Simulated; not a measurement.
# How basis sets differ on CH4AlClFN (SMILES C[NH][Al]([F])[Cl])

The species is CH4AlClFN (9 atoms), meant as a singlet with charge 0. As SMILES, `C[NH][Al]([F])[Cl]`. The shape is that of a PBE0-D4/def2-TZVP optimisation. This is one conformer, not always the lowest.

```csv
atom,x (Å),y (Å),z (Å)
C,-1.1683,-0.4942,-0.3904
N,0.1748,0.0380,-0.5164
Al,1.2654,0.5314,0.7568
F,0.7916,0.4120,2.3247
Cl,3.1604,1.2702,0.3188
H,-1.2530,-1.5006,-0.8150
H,-1.4448,-0.5616,0.6635
H,-1.9110,0.1433,-0.8825
H,0.4735,0.1152,-1.4766
```

Each level gives the dipole moment (D). The values are calculated.

```
      level          kind  program  value (D)  CPU time
  HF/STO-3G  Hartree–Fock  unnamed       2.66     1.1 s
   HF/3-21G  Hartree–Fock  unnamed       3.40     1.8 s
HF/def2-SVP  Hartree–Fock  unnamed       2.59     5.4 s
HF/6-311G**  Hartree–Fock  unnamed       2.77     8.9 s
 HF/cc-pVTZ  Hartree–Fock  unnamed       2.48      39 s
```

The values span 2.48 to 3.40 D. Sets without polarisation functions give poor dipoles. Without the sets that lack polarisation functions the rows with a basis span only 2.48 to 2.77 D. Times are those of the runs behind each value, whatever else they computed, on shared processors: orders of magnitude only.

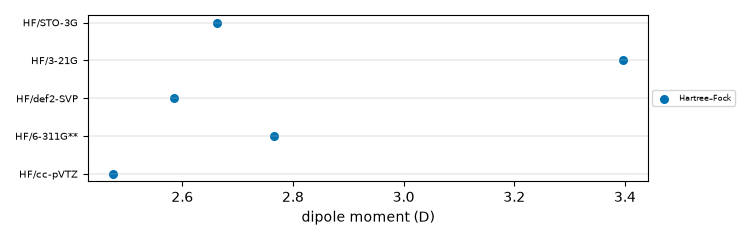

The values of the table, level by level.

Time and hardware: 5 timed runs behind this (inputs of 9 atoms) took 1.1 to 39 s of wall time each (median 6 s), on one thread of Arm Neoverse V1. Launch command of the longest: `dft run in.yaml --threads 1 --pin off --max-ram 2610MiB --events-out events.jsonl --progress --plain --runs-dir runs`. The hosts were shared, and the program was a development build.
